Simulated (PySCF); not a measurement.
C₅H₄F₂N (SMILES F[C](F)n1cccc1) (doublet)

```csv
atom,x (Å),y (Å),z (Å)
F,2.6482,1.0005,0.1553
C,1.9081,-0.0915,0.3944
F,2.5694,-1.1988,0.0283
N,0.5846,-0.0272,0.0983
C,-0.2540,-1.1101,-0.0464
C,-1.5263,-0.6462,-0.1905
C,-1.4740,0.7717,-0.1181
C,-0.1715,1.1235,0.0689
H,0.1371,-2.1070,-0.0498
H,-2.4053,-1.2411,-0.3340
H,-2.3058,1.4412,-0.2013
H,0.2908,2.0842,0.1688
```

Geometry: GFN2-xTB.

Method: PySCF, UKS B3LYP, pcH-1 on C F H N, non-relativistic, mean-field spin-orbit, GIAO.

What can the converged electron density, electron localisation function and spin density tell about the bonding?

C–F (1.34 Å): the density is about 2.3 e/Å³ at the midpoint; the ELF peaks at about 0.85 between the atoms; a shared but strongly polarised pair.
C–N (1.36 Å): the density is about 2.4 e/Å³ at the midpoint; the ELF peaks at about 0.95 between the atoms (localised, covalent bonding).
C–C (1.36 Å): the density is about 2.2 e/Å³ at the midpoint; the ELF peaks at about 0.95 between the atoms (a covalent bond).
C–H (1.07 Å): ρ at the midpoint is about 2.1 e/Å³; the ELF climbs to about 1 towards the hydrogen, as it does in any bond to H (an ordinary covalent bond to hydrogen).
The unpaired spin (1 electron) lies mostly on C2 (about 0.6), F1 (about 0.1), F3 (about 0.1) and N4 (about 0.1), in electrons by Hirshfeld's partition.

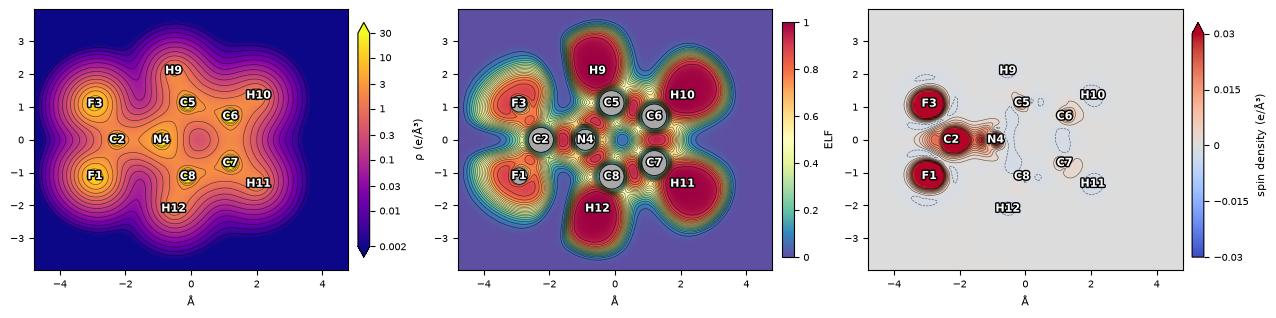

Computed electron density, electron localisation function and spin density on the plane of atoms N4, C8 and H12, in this order. Grey discs cover the atomic cores in the ELF map. 

Run time: the PySCF run behind this (12 atoms in its input) took 46 s (wall time) on one thread of Arm Neoverse V2, with a peak memory of 0.86 GiB. The host was shared with other jobs, which can slow a run.
